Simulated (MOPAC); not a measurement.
Frequency calculation, with input and output: GeH₂ClF

The run: frequency calculation of GeH₂ClF, SMILES [F][GeH2][Cl]. Method and program: PM6-DH+, closed shell, dispersion DH+ (MOPAC 23.2.5).

The geometry was optimised with PM6-DH+.

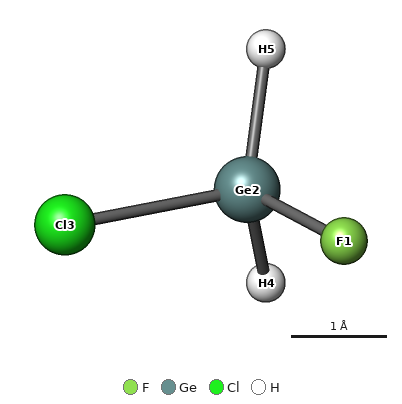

**Figure 1.** The structure (ball-and-stick view, seen at a tilt; atoms are numbered from 1 in the order of the input). Sticks mark near contacts. Bond lengths as drawn: Cl–Ge 2.16 Å, F–Ge 1.76 Å and Ge–H 1.50 Å.

Results in brief

| quantity | value |
| --- | --- |
| outcome | converged |
| heat of formation | −91.68 kcal/mol |
| basis functions | 19 |
| zero-point energy | 0.019288 hartree |
| wavenumbers, lowest and highest | 165 and 2386 cm⁻¹ |
| hardware | 1 thread of AMD EPYC (Zen 3), 16 GiB of memory available, shared host |
| peak memory | 0.085 GiB |

Notes

MOPAC's energies along a path are heats of formation.

The input (job.mop)
```
CHARGE=0 FORCE THERMO(200,600,200) PM6-DH+ AUX(PRECISION=6) T=10M THREADS=1
ClFGeH2 charge 0

F     -0.312354 1    -0.438266 1     1.563604 1
Ge     0.200086 1    -0.109039 1    -0.084943 1
Cl    -1.390409 1     1.238280 1    -0.640857 1
H      0.027894 1    -1.386809 1    -0.843582 1
H      1.471356 1     0.673106 1     0.016164 1
```

Run as:
```bash
mopac job.mop
```

The program's output
```
MOPAC v23.2.5
PM6-DH+ CALCULATION RESULTS

 *  PM6-DH+    - CORRECT DISPERSION AND HYDROGEN BOND TERMS USING PM6-DH+
 *
 *
 *
 *                 CHARGE ON SYSTEM = 0
 *
 *
 *
 *  FORCE      - FORCE CALCULATION SPECIFIED
 *  THREADS=1  - MULTI-THREADING NOT USED
 *  AUX        - OUTPUT AUXILIARY INFORMATION
 *  THERMO     - THERMODYNAMIC QUANTITIES TO BE CALCULATED
CHARGE=0 FORCE THERMO(200,600,200) PM6-DH+ AUX(PRECISION=6) T=10M THREADS=1
 ClFGeH2 charge 0

   ATOM   CHEMICAL          X               Y               Z
  NUMBER   SYMBOL      (ANGSTROMS)     (ANGSTROMS)     (ANGSTROMS)

     1       F         -0.31235400  *  -0.43826600  *   1.56360400  *
     2      Ge          0.20008600  *  -0.10903900  *  -0.08494300  *
     3      Cl         -1.39040900  *   1.23828000  *  -0.64085700  *
     4       H          0.02789400  *  -1.38680900  *  -0.84358200  *
     5       H          1.47135600  *   0.67310600  *   0.01616400  *

          CARTESIAN COORDINATES

    NO.       ATOM           X           Y           Z

     1         F         -0.3124     -0.4383      1.5636
     2        Ge          0.2001     -0.1090     -0.0849
     3        Cl         -1.3904      1.2383     -0.6409
     4         H          0.0279     -1.3868     -0.8436
     5         H          1.4714      0.6731      0.0162

 "Third-Generation Hydrogen-Bonding Corrections for Semiempirical QM Methods and Force Fields"

           Empirical Formula: H2 F Ge Cl  =     5 atoms

      MOLECULAR POINT GROUP   :   Cs

      RHF CALCULATION, NO. OF DOUBLY OCCUPIED LEVELS = 10

          *********************************************
          *                                           *
          *                 WARNING                   *
          *                                           *
          *********************************************

          Dispersion parameters missing for Germanium

          *********************************************
          *                                           *
          *              END OF WARNING               *
          *                                           *
          *********************************************

          HEAT OF FORMATION =     -91.684973 KCALS/MOLE

          CARTESIAN COORDINATE DERIVATIVES

   NUMBER  ATOM         X            Y            Z

     1       F     -0.009576    -0.000255    -0.005265
     2      Ge      0.011919     0.012211    -0.033500
     3      Cl     -0.001764    -0.011832     0.010401
     4       H     -0.009489    -0.002638     0.027087
     5       H      0.008905     0.002508     0.001275

 DIPOLE           X         Y         Z       TOTAL
 POINT-CHG.     3.426    -3.506    -0.000     4.902
 HYBRID        -0.450     0.551    -0.000     0.711
 SUM            2.976    -2.955    -0.000     4.194

          GRADIENT NORM =   0.05198

          MOLECULAR WEIGHT =  129.06

          ROTATIONAL CONSTANTS IN CM(-1)

          A =    0.36647113   B =    0.12124705   C =    0.09475186

           PRINCIPAL MOMENTS OF INERTIA IN UNITS OF 10**(-40)*GRAM-CM**2

          A =       76.3846   B =      230.8737   C =      295.4322

          ORIENTATION OF MOLECULE IN FORCE CALCULATION

    NO.       ATOM         X         Y         Z

     1          F      -1.5905   -0.5780   -0.0000
     2         Ge       0.1669   -0.5780   -0.0000
     3         Cl       0.4770    1.5569   -0.0000
     4          H       0.5890   -1.1199   -1.3290
     5          H       0.5893   -1.1192    1.3292

    FIRST DERIVATIVES WILL BE USED IN THE CALCULATION OF SECOND DERIVATIVES

          ESTIMATED TIME TO COMPLETE CALCULATION =        0.23 SECONDS

    FOR POINT-GROUP Cs   THERE ARE   2 UNIQUE SYMMETRY FUNCTIONS.

 STEP:   1 TIME =     0.01 SECS, INTEGRAL =      0.01 TIME LEFT:    599.98
 STEP:   2 TIME =     0.01 SECS, INTEGRAL =      0.02 TIME LEFT:    599.98
 STEP:   3 TIME =     0.02 SECS, INTEGRAL =      0.03 TIME LEFT:    599.96
 STEP:   4 TIME =     0.01 SECS, INTEGRAL =      0.04 TIME LEFT:    599.95
 STEP:   5 TIME =     0.01 SECS, INTEGRAL =      0.05 TIME LEFT:    599.95
 STEP:   6 TIME =     0.01 SECS, INTEGRAL =      0.05 TIME LEFT:    599.94
 STEP:   7 TIME =     0.01 SECS, INTEGRAL =      0.06 TIME LEFT:    599.93
 STEP:   8 TIME =     0.01 SECS, INTEGRAL =      0.07 TIME LEFT:    599.92
 STEP:   9 TIME =     0.01 SECS, INTEGRAL =      0.08 TIME LEFT:    599.91
 STEP:  10 TIME =     0.01 SECS, INTEGRAL =      0.09 TIME LEFT:    599.91
 STEP:  11 TIME =     0.01 SECS, INTEGRAL =      0.09 TIME LEFT:    599.90
 STEP:  12 TIME =     0.01 SECS, INTEGRAL =      0.10 TIME LEFT:    599.89
 STEP:  13                       INTEGRAL =      0.10 TIME LEFT:    599.89
 STEP:  14                       INTEGRAL =      0.10 TIME LEFT:    599.89
 STEP:  15                       INTEGRAL =      0.10 TIME LEFT:    599.89

(To convert to Hartree/Bohr^2, multiply by (10^(-21) x N x a0^2)/(4.184 x 627.51) =  0.0642)

           FORCE MATRIX IN MILLIDYNES/ANGSTROM

                  F  1      Ge  2      Cl  3       H  4       H  5
 ------------------------------------------------------------------
     F    1   3.829565
    Ge    2   3.350283   7.312956
    Cl    3   0.260251   1.810295   2.350872
     H    4   0.251739   2.972485   0.248729   3.284268
     H    5   0.250304   2.971946   0.248706   0.195352   3.284268

          HEAT OF FORMATION =     -91.684973 KCALS/MOLE

          ZERO POINT ENERGY      12.103 KCAL/MOL

           NORMAL COORDINATE ANALYSIS (Total motion = 1 Angstrom)

   Root No.       1         2         3         4         5         6         7         8

                 1 A'      2 A'      1 A"      2 A"      3 A'      4 A'      5 A'      3 A"

                 164.9     384.4     487.1     577.6     625.0     723.8     784.2    2333.2

           1    0.0694    0.0101    0.0000    0.0000    0.2327   -0.0543   -0.0373    0.0000
           2    0.4251    0.0120   -0.0000   -0.0000    0.0099    0.0097    0.0024   -0.0000
           3   -0.0000    0.0000   -0.0225   -0.0333   -0.0000   -0.0000   -0.0000   -0.0011
           4    0.0773   -0.0308    0.0000    0.0000   -0.0690    0.0056   -0.0003    0.0000
           5   -0.0827   -0.1946    0.0000    0.0000    0.0027   -0.0046    0.0028    0.0000
           6    0.0000   -0.0000    0.0199    0.0069   -0.0000   -0.0000    0.0000   -0.0115
           7   -0.1962    0.0533   -0.0000   -0.0000   -0.0011    0.0015    0.0019   -0.0000
           8   -0.0512    0.3827    0.0000    0.0000   -0.0176   -0.0162    0.0086    0.0000
           9   -0.0000   -0.0000   -0.0170    0.0066    0.0000    0.0000    0.0000   -0.0004
          10    0.0112    0.0776   -0.1453   -0.4260    0.3122    0.2829    0.3285   -0.1493
          11   -0.1261    0.1653    0.3973   -0.2075    0.1190    0.3596   -0.2735    0.1882
          12    0.0003   -0.0827   -0.2055   -0.0510    0.0640   -0.0527    0.2084    0.4311
          13    0.0112    0.0776    0.1453    0.4260    0.3122    0.2829    0.3285    0.1493
          14   -0.1261    0.1653   -0.3973    0.2075    0.1190    0.3596   -0.2735   -0.1882
          15   -0.0003    0.0828   -0.2055   -0.0510   -0.0640    0.0527   -0.2084    0.4311

   Root No.       9

                 6 A'

                2386.2

           1   -0.0013
           2    0.0003
           3    0.0000
           4   -0.0035
           5    0.0042
           6    0.0000
           7    0.0001
           8    0.0009
           9   -0.0000
          10    0.1372
          11   -0.1705
          12   -0.4452
          13    0.1372
          14   -0.1705
          15    0.4452

           MASS-WEIGHTED COORDINATE ANALYSIS (NORMAL COORDINATES)

   Root No.       1         2         3         4         5         6         7         8

                 1 A'      2 A'      1 A"      2 A"      3 A'      4 A'      5 A'      3 A"

                 164.9     384.4     487.1     577.6     625.0     723.8     784.2    2333.2

           1    0.1241    0.0153    0.0000    0.0000    0.7965   -0.3354   -0.2334    0.0000
           2    0.7598    0.0182   -0.0000   -0.0000    0.0340    0.0599    0.0147   -0.0000
           3   -0.0000    0.0000   -0.1395   -0.2087   -0.0000   -0.0000   -0.0000   -0.0070
           4    0.2702   -0.0917    0.0000    0.0000   -0.4619    0.0681   -0.0033    0.0000
           5   -0.2891   -0.5792    0.0000    0.0000    0.0180   -0.0556    0.0341    0.0000
           6    0.0000   -0.0000    0.2413    0.0846   -0.0000   -0.0000    0.0000   -0.1380
           7   -0.4791    0.1108   -0.0000   -0.0000   -0.0052    0.0125    0.0160   -0.0000
           8   -0.1250    0.7959    0.0000    0.0000   -0.0824   -0.1367    0.0733    0.0000
           9   -0.0000   -0.0000   -0.1442    0.0566    0.0000    0.0000    0.0000   -0.0037
          10    0.0046    0.0272   -0.2074   -0.6148    0.2462    0.4021    0.4732   -0.2118
          11   -0.0519    0.0580    0.5672   -0.2994    0.0938    0.5112   -0.3940    0.2670
          12    0.0001   -0.0290   -0.2934   -0.0736    0.0504   -0.0749    0.3002    0.6118
          13    0.0046    0.0272    0.2075    0.6148    0.2462    0.4021    0.4732    0.2118
          14   -0.0519    0.0580   -0.5672    0.2994    0.0938    0.5112   -0.3940   -0.2670
          15   -0.0001    0.0290   -0.2934   -0.0736   -0.0504    0.0749   -0.3002    0.6118

   Root No.       9

                 6 A'

                2386.2

           1   -0.0082
           2    0.0019
           3    0.0000
           4   -0.0422
           5    0.0507
           6    0.0000
           7    0.0005
           8    0.0079
           9   -0.0000
          10    0.1952
          11   -0.2425
          12   -0.6331
          13    0.1952
          14   -0.2425
          15    0.6331

          DESCRIPTION OF VIBRATIONS

 VIBRATION          1    1A'         ATOM PAIR     ENERGY CONTRIBUTION    RADIAL
 FREQUENCY           164.92         F 1 -- Ge2         +36.5% ( 93.9%)      1.9%
 TRANSITION DIPOLE   1.1152         Ge2 -- Cl3         +23.7% ( 75.7%)      0.5%
 TRAVEL (Ang.)       0.1965         Ge2 -- H 5         +19.9% ( 69.3%)     20.4%
 REDUCED MASS       10.5872         Ge2 -- H 4         +19.9% ( 69.3%)     20.4%
 EFFECTIVE MASS     44.8471
 FORCE CONSTANT      0.1696

 VIBRATION          2    2A'         ATOM PAIR     ENERGY CONTRIBUTION    RADIAL
 FREQUENCY           384.45         Ge2 -- Cl3         +67.4% (101.3%)    100.0%
 TRANSITION DIPOLE   4.1970         Ge2 -- H 5         +11.1% ( 41.1%)      7.0%
 TRAVEL (Ang.)       0.0866         Ge2 -- H 4         +11.1% ( 41.1%)      7.0%
 REDUCED MASS       23.3639         F 1 -- Ge2         +10.3% ( 39.7%)      3.1%
 EFFECTIVE MASS     47.5982
 FORCE CONSTANT      2.0346

 VIBRATION          3    1A"         ATOM PAIR     ENERGY CONTRIBUTION    RADIAL
 FREQUENCY           487.08         Ge2 -- H 4         +48.1% ( 90.5%)      6.8%
 TRANSITION DIPOLE   0.2779         Ge2 -- H 5         +48.1% ( 90.5%)      6.9%
 TRAVEL (Ang.)       0.4519         F 1 -- Ge2          +2.0% ( 18.3%)      0.0%
 REDUCED MASS        0.6780         Ge2 -- Cl3          +1.8% ( 17.6%)      0.0%
 EFFECTIVE MASS      4.0314
 FORCE CONSTANT      0.0948

 VIBRATION          4    2A"         ATOM PAIR     ENERGY CONTRIBUTION    RADIAL
 FREQUENCY           577.63         Ge2 -- H 5         +49.6% ( 76.5%)      1.2%
 TRANSITION DIPOLE   0.0886         Ge2 -- H 4         +49.6% ( 76.5%)      1.2%
 TRAVEL (Ang.)       0.4875         F 1 -- Ge2          +0.5% (  7.8%)      0.0%
 REDUCED MASS        0.4912         Ge2 -- Cl3          +0.2% (  5.0%)      0.0%
 EFFECTIVE MASS      1.6373
 FORCE CONSTANT      0.0966

 VIBRATION          5    3A'         ATOM PAIR     ENERGY CONTRIBUTION    RADIAL
 FREQUENCY           625.01         F 1 -- Ge2         +72.0% ( 94.7%)    100.0%
 TRANSITION DIPOLE   1.4746         Ge2 -- H 4         +11.8% ( 38.3%)      3.2%
 TRAVEL (Ang.)       0.0990         Ge2 -- H 5         +11.8% ( 38.3%)      3.2%
 REDUCED MASS       11.0017         Ge2 -- Cl3          +4.5% ( 23.7%)      0.5%
 EFFECTIVE MASS     25.2641
 FORCE CONSTANT      2.5321

 VIBRATION          6    4A'         ATOM PAIR     ENERGY CONTRIBUTION    RADIAL
 FREQUENCY           723.78         Ge2 -- H 4         +43.8% ( 57.1%)      0.5%
 TRANSITION DIPOLE   0.4022         Ge2 -- H 5         +43.8% ( 57.1%)      0.4%
 TRAVEL (Ang.)       0.3805         F 1 -- Ge2         +11.9% ( 29.8%)     92.4%
 REDUCED MASS        0.6434         Ge2 -- Cl3          +0.5% (  6.1%)     80.6%
 EFFECTIVE MASS      3.3563
 FORCE CONSTANT      0.1986

 VIBRATION          7    5A'         ATOM PAIR     ENERGY CONTRIBUTION    RADIAL
 FREQUENCY           784.17         Ge2 -- H 4         +47.7% ( 56.4%)      0.1%
 TRANSITION DIPOLE   0.3793         Ge2 -- H 5         +47.7% ( 56.4%)      0.1%
 TRAVEL (Ang.)       0.4139         F 1 -- Ge2          +4.5% ( 17.3%)     99.3%
 REDUCED MASS        0.5019
 EFFECTIVE MASS      1.8017
 FORCE CONSTANT      0.1818

 VIBRATION          8    3A"         ATOM PAIR     ENERGY CONTRIBUTION    RADIAL
 FREQUENCY          2333.24         Ge2 -- H 5         +50.0% ( 71.7%)     99.7%
 TRANSITION DIPOLE   0.1189         Ge2 -- H 4         +50.0% ( 71.7%)     99.7%
 TRAVEL (Ang.)       0.2378
 REDUCED MASS        0.5112
 EFFECTIVE MASS      1.3193
 FORCE CONSTANT      1.6397

 VIBRATION          9    6A'         ATOM PAIR     ENERGY CONTRIBUTION    RADIAL
 FREQUENCY          2386.21         Ge2 -- H 5         +50.0% ( 69.6%)     99.6%
 TRANSITION DIPOLE   0.1263         Ge2 -- H 4         +50.0% ( 69.6%)     99.6%
 TRAVEL (Ang.)       0.2375
 REDUCED MASS        0.5008
 EFFECTIVE MASS      1.0778
 FORCE CONSTANT      1.6801

      SYMMETRY NUMBER FOR POINT-GROUP Cs  =  1

          SYSTEM IS A GROUND STATE

 ClFGeH2 charge 0

          MOLECULE IS NOT LINEAR

          THERE ARE  9 GENUINE VIBRATIONS IN THIS SYSTEM
          THIS THERMODYNAMICS CALCULATION IS LIMITED TO
          MOLECULES WHICH HAVE NO INTERNAL ROTATIONS

                    CALCULATED THERMODYNAMIC PROPERTIES
                                          *
   TEMP. (K)   PARTITION FUNCTION   H.O.F.    ENTHALPY  HEAT CAPACITY ENTROPY
                                   KCAL/MOL   CAL/MOLE    CAL/K/MOL  CAL/K/MOL

 298.00  VIB.     0.2821D+01                  1054.6375     8.1903     5.6000
         ROT.     0.8143D+05                   888.2803     2.9808    25.4510
         INT.     0.2297D+06                  1942.9178    11.1711    31.0510
         TRA.     0.1417D+28                  1480.4672     4.9680    40.4761
         TOT.                      -91.685    3423.3850    16.1391    71.5271

 200.00  VIB.     0.1642D+01                   390.0921     5.1770     2.9359
         ROT.     0.4477D+05                   596.1613     2.9808    24.2623
         INT.     0.7351D+05                   986.2534     8.1578    27.1983
         TRA.     0.7793D+27                   993.6021     4.9680    38.4950
         TOT.                      -93.129    1979.8555    13.1259    65.6933

 400.00  VIB.     0.5300D+01                  2000.1944    10.1932     8.3144
         ROT.     0.1266D+06                  1192.3226     2.9808    26.3285
         INT.     0.6711D+06                  3192.5169    13.1740    34.6429
         TRA.     0.2204D+28                  1987.2043     4.9680    41.9386
         TOT.                      -89.929    5179.7212    18.1420    76.5815

 600.00  VIB.     0.1828D+02                  4285.7898    12.4359    12.9176
         ROT.     0.2326D+06                  1788.4838     2.9808    27.5371
         INT.     0.4253D+07                  6074.2736    15.4167    40.4546
         TRA.     0.4049D+28                  2980.8064     4.9680    43.9529
         TOT.                      -86.053    9055.0800    20.3847    84.4076

   *: NOTE: HEATS OF FORMATION ARE RELATIVE TO THE
            ELEMENTS IN THEIR STANDARD STATE AT 298K
              (=  Standard Enthalpy of Formation).

            Hvib:  Zero-point energy is not included.
                   frequencies of less than zero cm-1 are not included.
            Hrot = (3/2)RT
            Htra = (3/2)RT + pV = (5/2)RT

            Heat capacity is Cp, not Cv

           FORCE CONSTANT IN CARTESIAN COORDINATES (Millidynes/A)

    ATOM   CHEMICAL       X               Y               Z
   NUMBER   SYMBOL  FORCE CONSTANT  FORCE CONSTANT  FORCE CONSTANT

      1       F        3.817936        0.203992        0.219540
      2      Ge        4.240732        2.947828        5.130941
      3      Cl        0.173439        2.300742        0.128273
      4       H        0.500914        0.632750        2.613934
      5       H        0.500878        0.632765        2.613955

 *                    *
 * JOB ENDED NORMALLY *
 *                    *

 TOTAL JOB TIME:             0.12 SECONDS

 == MOPAC DONE ==
```

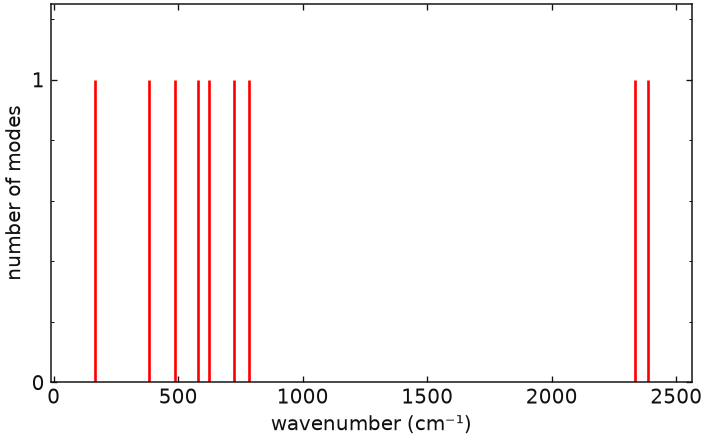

**Figure 2.** Harmonic vibrational wavenumbers from the force constants; neighbouring modes closer than 10 cm⁻¹ are counted in one stick. 9 modes from 165 to 2386 cm⁻¹, none imaginary.
